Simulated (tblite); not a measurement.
# C3H4BrO+ (SMILES CC(Br)C#[O+]) at GFN1-xTB

Aim: the vertical singlet–triplet gap of C3H4BrO+ at GFN1-xTB, from 2 runs. The job is set up through a Python script.

Program for the calculation: tblite 0.8.0.

6 further runs of the same task are left out: 6 set aside as unsound or not needed.

### Step 1. The system as given

C3H4BrO+: 9 atoms, total charge +1, spin state singlet. As SMILES, `CC(Br)C#[O+]`. Geometry: relaxed at GFN2-xTB.

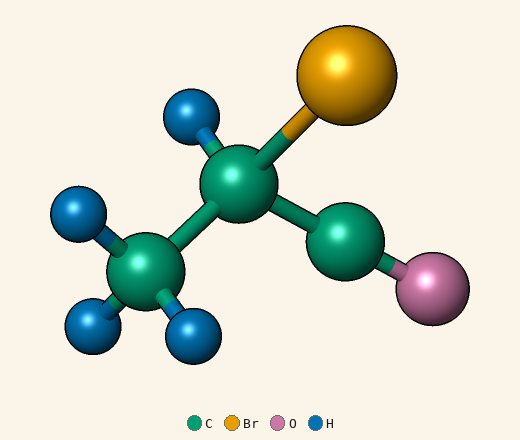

Viewed from a chosen angle; carbon teal, bromine amber, oxygen pink, hydrogen blue.

### Step 2. Energy and forces at GFN1-xTB

File geom.xyz:

```xyz
9
start geometry
C     -0.426400    -0.984800    -0.162810
C     -0.052160     0.382570     0.389530
Br     1.757930     0.404470     1.377520
C      0.360860     1.334490    -0.543770
O      0.743630     2.065000    -1.299270
H     -0.530520    -1.682770     0.665710
H      0.325320    -1.367230    -0.848970
H     -1.383860    -0.919820    -0.678820
H     -0.794800     0.768090     1.100900
```

File calc.py:

```python
import json
import numpy as np
from tblite.interface import Calculator
from tblite.interface import symbols_to_numbers

symbols = list(map(str, np.loadtxt("geom.xyz", skiprows=2, usecols=0, dtype=str, ndmin=1)))
numbers = np.array(symbols_to_numbers(symbols))
positions = np.loadtxt("geom.xyz", skiprows=2, usecols=(1, 2, 3), ndmin=2) / 0.52917721

tb = Calculator("GFN1-xTB", numbers, positions, charge=1, uhf=0)
tb.set("verbosity", 0)
tb.set("accuracy", 0.1)
tb.add("spin-polarization", 1.0)
sp = tb.singlepoint()

print(f"Total energy: {sp.get('energy') * 2625.4996:.8f} kJ/mol")
eps = np.atleast_2d(sp.get("orbital-energies")) * 27.211386
occ = np.atleast_2d(sp.get("orbital-occupations"))
filled = occ.sum(axis=0) if eps.shape[0] == 1 else occ[0]
homo = np.nonzero(filled > 0.5)[0].max()
print(f"HOMO {eps[0, homo]:.4f} eV")
if homo + 1 < eps.shape[1]:
    print(f"LUMO {eps[0, homo + 1]:.4f} eV, gap {eps[0, homo + 1] - eps[0, homo]:.4f} eV")
mu = sp.get("dipole") * 2.541746
print(f"Dipole moment: {np.linalg.norm(mu):.4f} D, components " + " ".join(f"{c:.4f}" for c in mu))
q = sp.get("charges")
g = sp.get("gradient")
print("atom     charge      dE/dx        dE/dy        dE/dz   (Eh/bohr)")
for i, s in enumerate(symbols):
    print(f"{s:<2}{i + 1:<3} {q[i]:9.4f} {g[i, 0]:12.7f} {g[i, 1]:12.7f} {g[i, 2]:12.7f}")
print(f"gradient norm {np.linalg.norm(g):.6f} Eh/bohr")
out = {k: np.asarray(sp.get(k)).tolist() for k in ("energy", "gradient", "charges", "dipole", "orbital-energies", "orbital-occupations")}
out.update(symbols=symbols, positions=(positions * 0.529177210903).tolist())
json.dump(out, open("results.json", "w"))
```

On the command line:

```bash
$ python calc.py
```

Standard output:

```text
Total energy: -43395.54499715 kJ/mol
HOMO -19.0265 eV
LUMO -15.7796 eV, gap 3.2469 eV
Dipole moment: 2.1316 D, components -0.2723 2.0402 0.5544
atom     charge      dE/dx        dE/dy        dE/dz   (Eh/bohr)
C 1     -0.0693   -0.0009464    0.0016448   -0.0002809
C 2      0.0626   -0.0130630    0.0003981   -0.0093541
Br3      0.1032    0.0187745   -0.0013355    0.0126246
C 4      0.5751   -0.0033273   -0.0002705   -0.0017592
O 5     -0.1390    0.0016783    0.0030676   -0.0034519
H 6      0.1115   -0.0001213   -0.0005943   -0.0012618
H 7      0.0936   -0.0008784   -0.0011619    0.0004718
H 8      0.1064    0.0005866   -0.0015322    0.0003069
H 9      0.1560   -0.0027029   -0.0002162    0.0027047
gradient norm 0.028910 Eh/bohr
```

Run time: 0.16 s. Hardware: 1 thread of Arm Neoverse V1, shared host.

### Step 3. The triplet at the same level

File script.py:

```python
# GFN1-xTB energy and gradient
import json
import numpy as np
from tblite.interface import Calculator

symbols = ["C", "C", "Br", "C", "O", "H", "H", "H", "H"]
numbers = np.array([6, 6, 35, 6, 8, 1, 1, 1, 1])
positions = np.array([  # bohr
    [-0.805779, -1.861002, -0.307666],
    [-0.098568, 0.722953, 0.736105],
    [3.322006, 0.764338, 2.603136],
    [0.681927, 2.521821, -1.027576],
    [1.405257, 3.902284, -2.455264],
    [-1.002538, -3.179974, 1.258010],
    [0.614766, -2.583690, -1.604321],
    [-2.615116, -1.738208, -1.282784],
    [-1.501954, 1.451480, 2.080399],
])

calc = Calculator("GFN1-xTB", numbers, positions, charge=1, uhf=2)
calc.set("verbosity", 0)
calc.set("accuracy", 0.1)
calc.add("spin-polarization", 1.0)
result = calc.singlepoint()

print(f"Total energy: {result.get('energy') * 27.211386:.8f} eV")
eps = np.atleast_2d(result.get("orbital-energies")) * 27.211386
occ = np.atleast_2d(result.get("orbital-occupations"))
filled = occ.sum(axis=0) if eps.shape[0] == 1 else occ[0]
homo = np.nonzero(filled > 0.5)[0].max()
print(f"HOMO {eps[0, homo]:.4f} eV")
if homo + 1 < eps.shape[1]:
    print(f"LUMO {eps[0, homo + 1]:.4f} eV, gap {eps[0, homo + 1] - eps[0, homo]:.4f} eV")
mu = result.get("dipole") * 2.541746
print(f"Dipole moment: {np.linalg.norm(mu):.4f} D, components " + " ".join(f"{c:.4f}" for c in mu))
q = result.get("charges")
g = result.get("gradient")
print("atom     charge      dE/dx        dE/dy        dE/dz   (Eh/bohr)")
for i, s in enumerate(symbols):
    print(f"{s:<2}{i + 1:<3} {q[i]:9.4f} {g[i, 0]:12.7f} {g[i, 1]:12.7f} {g[i, 2]:12.7f}")
print(f"gradient norm {np.linalg.norm(g):.6f} Eh/bohr")
out = {k: np.asarray(result.get(k)).tolist() for k in ("energy", "gradient", "charges", "dipole", "orbital-energies", "orbital-occupations")}
out.update(symbols=symbols, positions=(positions * 0.529177210903).tolist())
json.dump(out, open("results.json", "w"))
```

On the command line:

```bash
$ python script.py
```

Standard output:

```text
Total energy: -446.37204139 eV
HOMO -16.0956 eV
LUMO -14.7673 eV, gap 1.3283 eV
Dipole moment: 1.7012 D, components -0.3576 1.1248 1.2251
atom     charge      dE/dx        dE/dy        dE/dz   (Eh/bohr)
C 1     -0.0549    0.0012221    0.0001810   -0.0039500
C 2      0.0166    0.0338979   -0.0219120    0.0508603
Br3      0.2086   -0.0578199    0.0097230   -0.0459165
C 4      0.5165    0.0452100    0.0343968   -0.0223715
O 5     -0.1823   -0.0167602   -0.0231476    0.0214870
H 6      0.1109   -0.0003475    0.0019324   -0.0008418
H 7      0.1061   -0.0019877   -0.0007591    0.0004952
H 8      0.1114    0.0009505   -0.0012926    0.0001415
H 9      0.1671   -0.0043652    0.0008781    0.0000958
gradient norm 0.121725 Eh/bohr
```

Run time: 0.16 s. Hardware: 1 thread of Arm Neoverse V1, shared host.

### Step 4. What came out

At GFN1-xTB:

```
                                        quantity         value
                           singlet: total energy  -16.52849 Eh
                            singlet: HOMO energy     -19.03 eV
                            singlet: LUMO energy     -15.78 eV
                          singlet: HOMO–LUMO gap       3.25 eV
               singlet: largest force on an atom    1.165 eV/Å
                           triplet: total energy  -16.40387 Eh
  triplet: HOMO energy (as the program lists it)     -16.10 eV
  triplet: LUMO energy (as the program lists it)     -14.77 eV
               triplet: largest force on an atom    3.829 eV/Å
vertical energy of the triplet above the singlet      3.391 eV
```

What this shows: At this shape the triplet lies 3.39 eV (78 kcal/mol) above the singlet. The largest force (singlet) is 1.17 eV/Å: the shape isn't a stationary point for this species at this level. Mulliken charges (singlet) run from -0.14 on O5 to +0.58 on C4.
